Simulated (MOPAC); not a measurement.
**Property calculation of C$_{2}$H$_{6}$Zn**

System: C$_{2}$H$_{6}$Zn, SMILES [CH3][Zn][CH3].
Method: PM3, closed shell, in an applied electric field, COSMO solvent dmf (MOPAC 23.2.5).

A bond length was changed on purpose from its optimised value.

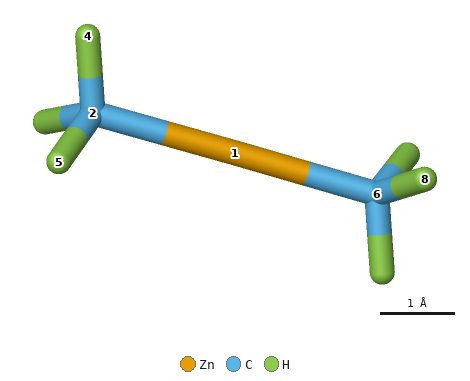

*The structure (stick view, seen at a tilt; atoms are numbered from 1 in the order of the input). Sticks mark near contacts.*

Summary

```json
{"quantity": "outcome", "value": "converged"}
{"quantity": "heat of formation", "value": "11.29 kcal/mol"}
{"quantity": "basis functions", "value": "18"}
{"quantity": "HOMO", "value": "−10.24 eV"}
{"quantity": "LUMO", "value": "0.79 eV"}
{"quantity": "dipole moment", "value": "0.50 D"}
{"quantity": "hardware", "value": "1 thread of Arm Neoverse V2, 128 GiB of memory available, shared host"}
{"quantity": "peak memory", "value": "0.12 GiB"}
```

Notes

MOPAC's energies along a path are heats of formation.

Input file (run.mop)
```
PM3 EPS=37.2 DAMP=0.2 PL PI ITRY=80 BONDS FIELD=(0,-0.2,0.05) 1SCF ESP THREADS=1 AUX(PRECISION=6)
mol.xyz

Zn  0.06456 1  0.09831 1 -0.03790 1
C   0.05481 1  0.06928 1  2.00389 1
H  -0.37631 1  0.97569 1  2.41986 1
H   1.05773 1 -0.02420 1  2.41155 1
H  -0.58308 1 -0.84882 1  2.42605 1
C   0.06212 1  0.09991 1 -2.08044 1
H  -0.94837 1  0.09954 1 -2.47997 1
H   0.56468 1 -0.77609 1 -2.48160 1
H   0.56635 1  0.97207 1 -2.48752 1
```

File mol.xyz
```
9

Zn     0.064561     0.098306    -0.037900
C      0.054811     0.069276     2.003890
H     -0.376309     0.975686     2.419860
H      1.057731    -0.024204     2.411550
H     -0.583080    -0.848820     2.426050
C      0.062121     0.099906    -2.080440
H     -0.948369     0.099536    -2.479970
H      0.564681    -0.776094    -2.481600
H      0.566351     0.972066    -2.487520
```

Launched with:
```bash
obabel mol.xyz -omop -xk "PM3 EPS=37.2 DAMP=0.2 PL PI ITRY=80 BONDS FIELD=(0,-0.2,0.05) 1SCF ESP THREADS=1 AUX(PRECISION=6)" -O run.mop
mopac run.mop
```

What the program printed
```
MOPAC v23.2.5
PM3 CALCULATION RESULTS

 *  PM3        - The PM3 Hamiltonian to be used
 *  FIELD      - AN EXTERNAL ELECTRIC FIELD IS TO BE USED
 *  ESP        - ELECTROSTATIC POTENTIAL CALCULATION
 *  EPS=37.2   - USE COSMO IMPLICIT SOLVATION MODEL
 *  1SCF       - DO 1 SCF AND THEN STOP
 *  THREADS=1  - MULTI-THREADING NOT USED
 *  ITRY=      - DO A MAXIMUM OF    80 ITERATIONS FOR SCF
 *  DAMP=      - DAMP SCF OSCILLATIONS USING DAMP=  0.20
 *  AUX        - OUTPUT AUXILIARY INFORMATION
 *  BONDS      - FINAL BOND-ORDER MATRIX TO BE PRINTED
 *  PI         - BONDS MATRIX, SPLIT INTO SIGMA-PI-DELL COMPONENTS, TO BE PRINTED
 *  PL         - MONITOR CONVERGENCE IN DENSITY MATRIX
PM3 EPS=37.2 DAMP=0.2 PL PI ITRY=80 BONDS FIELD=(0,-0.2,0.05) 1SCF ESP THREADS=1 AUX(PRECISION=6)
 mol.xyz

   ATOM   CHEMICAL          X               Y               Z
  NUMBER   SYMBOL      (ANGSTROMS)     (ANGSTROMS)     (ANGSTROMS)

     1      Zn          0.06456000  *   0.09831000  *  -0.03790000  *
     2       C          0.05481000  *   0.06928000  *   2.00389000  *
     3       H         -0.37631000  *   0.97569000  *   2.41986000  *
     4       H          1.05773000  *  -0.02420000  *   2.41155000  *
     5       H         -0.58308000  *  -0.84882000  *   2.42605000  *
     6       C          0.06212000  *   0.09991000  *  -2.08044000  *
     7       H         -0.94837000  *   0.09954000  *  -2.47997000  *
     8       H          0.56468000  *  -0.77609000  *  -2.48160000  *
     9       H          0.56635000  *   0.97207000  *  -2.48752000  *

          CARTESIAN COORDINATES

    NO.       ATOM           X           Y           Z

     1        Zn          0.0646      0.0983     -0.0379
     2         C          0.0548      0.0693      2.0039
     3         H         -0.3763      0.9757      2.4199
     4         H          1.0577     -0.0242      2.4116
     5         H         -0.5831     -0.8488      2.4261
     6         C          0.0621      0.0999     -2.0804
     7         H         -0.9484      0.0995     -2.4800
     8         H          0.5647     -0.7761     -2.4816
     9         H          0.5664      0.9721     -2.4875

           Empirical Formula: C2 H6 Zn  =     9 atoms

      MOLECULAR POINT GROUP   :   C2h

      RHF CALCULATION, NO. OF DOUBLY OCCUPIED LEVELS = 8

          THE ELECTRIC FIELD IS   0.00000  -0.20000   0.05000 VOLTS/ANGSTROM

 ITERATION   1 PLS= 0.100E+01 0.000E+00 ENERGY     2899.398244 DELTAE 2799.3982441
 ITERATION   2 PLS= 0.745E+00 0.000E+00 ENERGY       31.287980 DELTAE-2868.1102637
 ITERATION   3 PLS= 0.451E-01 0.000E+00 ENERGY       23.815105 DELTAE   -7.4728751
 ITERATION   4 PLS= 0.362E-01 0.000E+00 ENERGY        8.346138 DELTAE  -15.4689670
 ITERATION   5 PLS= 0.320E-01 0.000E+00 ENERGY       16.005703 DELTAE    7.6595647
 ITERATION   6 PLS= 0.130E-01 0.000E+00 ENERGY       15.939722 DELTAE   -0.0659807
 ITERATION   7 PLS= 0.630E-02 0.000E+00 ENERGY       15.909839 DELTAE   -0.0298835
 ITERATION   8 PLS= 0.829E-03 0.000E+00 ENERGY       15.925047 DELTAE    0.0152084
 ITERATION   9 PLS= 0.334E-03 0.000E+00 ENERGY       15.925014 DELTAE   -0.0000329
 ITERATION   1 PLS= 0.142E-03 0.000E+00 ENERGY       12.227809 DELTAE  -87.7721914
 ITERATION   2 PLS= 0.450E-01 0.000E+00 ENERGY       11.514372 DELTAE   -0.7134365
 ITERATION   3 PLS= 0.225E-01 0.000E+00 ENERGY       11.350328 DELTAE   -0.1640438
 ITERATION   4 PLS= 0.114E-01 0.000E+00 ENERGY       11.234996 DELTAE   -0.1153319
 ITERATION   5 PLS= 0.408E-03 0.000E+00 ENERGY       11.293127 DELTAE    0.0581307
 ITERATION   6 PLS= 0.245E-03 0.000E+00 ENERGY       11.293000 DELTAE   -0.0001269
 ITERATION   7 PLS= 0.146E-03 0.000E+00 ENERGY       11.292871 DELTAE   -0.0001291

 -------------------------------------------------------------------------------
 PM3 EPS=37.2 DAMP=0.2 PL PI ITRY=80 BONDS FIELD=(0,-0.2,0.05) 1SCF ESP THREADS=1 AUX(PRECISION=6)
 mol.xyz

     1SCF WAS SPECIFIED, SO BFGS WAS NOT USED
     SCF FIELD WAS ACHIEVED

                              PM3 CALCULATION

          FINAL HEAT OF FORMATION =         11.29294 KCAL/MOL =      47.24968 KJ/MOL
          VAN DER WAALS AREA      =        103.74 SQUARE ANGSTROMS

          DIELECTRIC ENERGY       =         -0.25457 EV
          COSMO AREA              =        103.74 SQUARE ANGSTROMS
          COSMO VOLUME            =         79.48 CUBIC ANGSTROMS

          IONIZATION POTENTIAL    =         10.240212 EV
          HOMO LUMO ENERGIES (EV) =        -10.240  0.786
          NO. OF FILLED LEVELS    =          8
          MOLECULAR WEIGHT        =         95.4494         POINT GROUP:  C2h

          MOLECULAR DIMENSIONS (Angstroms)

            Atom       Atom       Distance
            H     9    H     5     5.36470
            H     4    H     7     3.34953
            H     3    H     8     2.97885

          SCF CALCULATIONS        =          2

          WALL-CLOCK TIME         =      0.027 SECONDS
          COMPUTATION TIME        =      0.008 SECONDS

   ATOM   CHEMICAL          X               Y               Z
  NUMBER   SYMBOL      (ANGSTROMS)     (ANGSTROMS)     (ANGSTROMS)

     1      Zn          0.06456000  *   0.09831000  *  -0.03790000  *
     2       C          0.05481000  *   0.06928000  *   2.00389000  *
     3       H         -0.37631000  *   0.97569000  *   2.41986000  *
     4       H          1.05773000  *  -0.02420000  *   2.41155000  *
     5       H         -0.58308000  *  -0.84882000  *   2.42605000  *
     6       C          0.06212000  *   0.09991000  *  -2.08044000  *
     7       H         -0.94837000  *   0.09954000  *  -2.47997000  *
     8       H          0.56468000  *  -0.77609000  *  -2.48160000  *
     9       H          0.56635000  *   0.97207000  *  -2.48752000  *

                             CARTESIAN COORDINATES

   1   Zn        0.064560000     0.098310000    -0.037900000
   2    C        0.054810000     0.069280000     2.003890000
   3    H       -0.376310000     0.975690000     2.419860000
   4    H        1.057730000    -0.024200000     2.411550000
   5    H       -0.583080000    -0.848820000     2.426050000
   6    C        0.062120000     0.099910000    -2.080440000
   7    H       -0.948370000     0.099540000    -2.479970000
   8    H        0.564680000    -0.776090000    -2.481600000
   9    H        0.566350000     0.972070000    -2.487520000

           Empirical Formula: C2 H6 Zn  =     9 atoms

      MOLECULAR POINT GROUP   :   C2h

                  EIGENVALUES
 -29.09192 -27.52267 -13.56521 -13.41546 -13.07929 -12.93423 -11.00423 -10.24021
   0.78577   3.04330   3.16950   4.08282   4.73720   4.78488   4.88432   5.05125
   5.12186   6.87501

              NET ATOMIC CHARGES AND DIPOLE CONTRIBUTIONS

  ATOM NO.   TYPE          CHARGE      No. of ELECS.   s-Pop       p-Pop
    1         Zn           0.400387        1.5996     0.92028     0.67933
    2          C          -0.318675        4.3187     1.18016     3.13851
    3          H           0.052259        0.9477     0.94774
    4          H           0.037095        0.9629     0.96291
    5          H           0.019247        0.9808     0.98075
    6          C          -0.318701        4.3187     1.16603     3.15267
    7          H           0.042857        0.9571     0.95714
    8          H           0.028922        0.9711     0.97108
    9          H           0.056610        0.9434     0.94339
 DIPOLE           X         Y         Z       TOTAL
 POINT-CHG.     0.022     0.269    -0.226     0.352
 HYBRID         0.031     0.202     0.071     0.216
 SUM            0.053     0.471    -0.154     0.498

          ATOMIC ORBITAL ELECTRON POPULATIONS

     Atom    s        px        py        pz
    1 Zn   0.92028   0.06549   0.06667   0.54717
    2  C   1.18016   0.98273   0.98310   1.17269
    3  H   0.94774
    4  H   0.96291
    5  H   0.98075
    6  C   1.16603   0.99540   0.99540   1.16187
    7  H   0.95714
    8  H   0.97108
    9  H   0.94339

          SIGMA-PI BOND-ORDER MATRIX

                 S-SIGMA    P-SIGMA      P-PI     S-SIGMA    P-SIGMA      P-PI
                 Zn  1      Zn  1      Zn  1       C  2       C  2       C  2
------------------------------------------------------------------------------
 S-SIGMA Zn  1   0.992615
 P-SIGMA Zn  1   0.000000   0.828278
   P-PI  Zn  1   0.000000   0.000000   0.221182
 S-SIGMA  C  2   0.104166   0.155431   0.000045   0.951940
 P-SIGMA  C  2   0.374348   0.243352   0.000311   0.000000   2.888210
   P-PI   C  2   0.000054   0.000049   0.063193   0.000000   0.000000   0.065146
 S-SIGMA  H  3   0.002660   0.006232   0.015190   0.240298   0.729817   0.000203
 S-SIGMA  H  4   0.002982   0.005824   0.014916   0.236606   0.735367   0.000129
 S-SIGMA  H  5   0.003621   0.005888   0.015966   0.211760   0.759424   0.000035
 S-SIGMA  C  6   0.103370   0.151033   0.000022   0.000299   0.001959   0.000002
 P-SIGMA  C  6   0.392097   0.241877   0.000338   0.002220   0.040901   0.000016
   P-PI   C  6   0.000002   0.000001   0.065078   0.000001   0.000005   0.000238
 S-SIGMA  H  7   0.003114   0.006314   0.015423   0.000362   0.000888   0.000403
 S-SIGMA  H  8   0.003425   0.005829   0.014838   0.000333   0.000785   0.000386
 S-SIGMA  H  9   0.002776   0.006449   0.015862   0.000419   0.001053   0.000439

                 S-SIGMA    S-SIGMA    S-SIGMA    S-SIGMA    P-SIGMA      P-PI
                  H  3       H  4       H  5       C  6       C  6       C  6
------------------------------------------------------------------------------
 S-SIGMA  H  3   0.997269
 S-SIGMA  H  4   0.000228   0.998624
 S-SIGMA  H  5   0.000494   0.000606   0.999630
 S-SIGMA  C  6   0.000384   0.000350   0.000293   0.958106
 P-SIGMA  C  6   0.001027   0.000894   0.000735   0.000000   2.891867
   P-PI   C  6   0.000427   0.000412   0.000470   0.000000   0.000000   0.067294
 S-SIGMA  H  7   0.000047   0.000187   0.000090   0.233265   0.737454   0.000197
 S-SIGMA  H  8   0.000183   0.000074   0.000048   0.230059   0.742613   0.000107
 S-SIGMA  H  9   0.000080   0.000047   0.000202   0.237068   0.731695   0.000356

                 S-SIGMA    S-SIGMA    S-SIGMA
                  H  7       H  8       H  9
------------------------------------------
 S-SIGMA  H  7   0.998163
 S-SIGMA  H  8   0.000277   0.999164
 S-SIGMA  H  9   0.000142   0.000208   0.996795

          BONDING CONTRIBUTION OF EACH M.O.

  1.9268  1.8647  2.1053  2.1107  2.0493  2.0509  1.8566  1.8899 -2.1545 -0.4184
 -0.3492 -1.8603 -1.9292 -1.9863 -1.9418 -1.8283 -1.8825 -1.5038

            (VALENCIES)   BOND ORDERS

     1 Zn     (2.042)     6  C 0.954     2  C 0.941     5  H 0.025     9  H 0.025     7  H 0.025     8  H 0.024
                          3  H 0.024     4  H 0.024

     2  C     (3.905)     4  H 0.972     5  H 0.971     3  H 0.970     1 Zn 0.941     6  C 0.046

     3  H     (0.997)     2  C 0.970     1 Zn 0.024

     4  H     (0.999)     2  C 0.972     1 Zn 0.024

     5  H     (1.000)     2  C 0.971     1 Zn 0.025

     6  C     (3.917)     8  H 0.973     7  H 0.971     9  H 0.969     1 Zn 0.954     2  C 0.046

     7  H     (0.998)     6  C 0.971     1 Zn 0.025

     8  H     (0.999)     6  C 0.973     1 Zn 0.024

     9  H     (0.997)     6  C 0.969     1 Zn 0.025

NAICAS DUMPED:  11.11 PERCENT COMPLETE
NAICAS DUMPED:  22.22 PERCENT COMPLETE
NAICAS DUMPED:  33.33 PERCENT COMPLETE
NAICAS DUMPED:  44.44 PERCENT COMPLETE
NAICAS DUMPED:  55.56 PERCENT COMPLETE
NAICAS DUMPED:  66.67 PERCENT COMPLETE
NAICAS DUMPED:  77.78 PERCENT COMPLETE
NAICAS DUMPED:  88.89 PERCENT COMPLETE
NAICAS DUMPED: 100.00 PERCENT COMPLETE

            ELECTROSTATIC POTENTIAL CHARGES

               ATOM NO.    TYPE    CHARGE
                    1         Zn     1.0517
                    2          C    -1.1459
                    3          H     0.2384
                    4          H     0.2066
                    5          H     0.1706
                    6          C    -1.1863
                    7          H     0.2186
                    8          H     0.1922
                    9          H     0.2541

            THE NUMBER OF POINTS IS:       635
            THE RMS DEVIATION IS:       2.6416
            THE RRMS DEVIATION IS:      0.1681

     DIPOLE MOMENT EVALUATED FROM THE POINT CHARGES

             X        Y        Z       TOTAL
           0.0283   0.5185  -0.1447   0.5390

         TIME TO CALCULATE ESP:    0.04 SECONDS

 *                    *
 * JOB ENDED NORMALLY *
 *                    *

 TOTAL JOB TIME:             0.07 SECONDS

 == MOPAC DONE ==
```

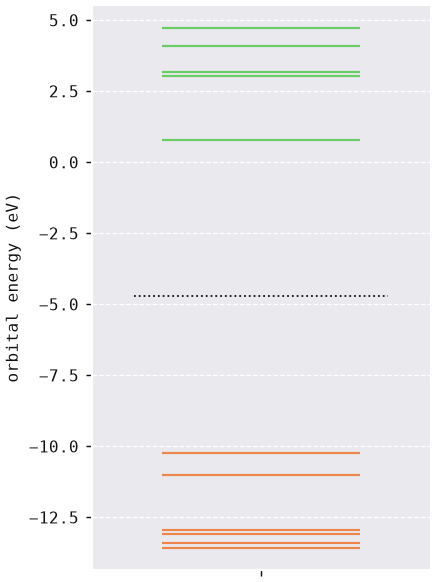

*Orbital energies near the frontier; the dotted line parts filled from empty levels, and levels within 0.02 eV of each other stand side by side.*

Highest filled −10.24 eV, lowest empty 0.79 eV, 11.03 eV apart.

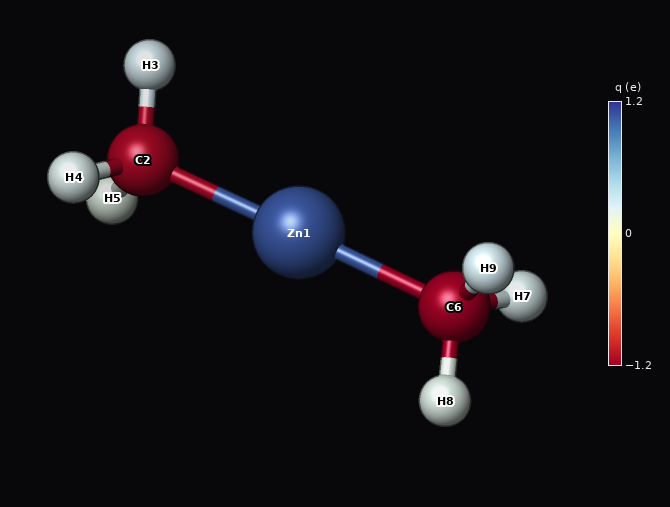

*ESP-fitted charges, as the colour of each atom (ball-and-stick view, seen at a tilt; atoms are numbered from 1 in the order of the input).*

By element: Zn +1.05, C −1.19 to −1.15 and H +0.17 to +0.25 e.
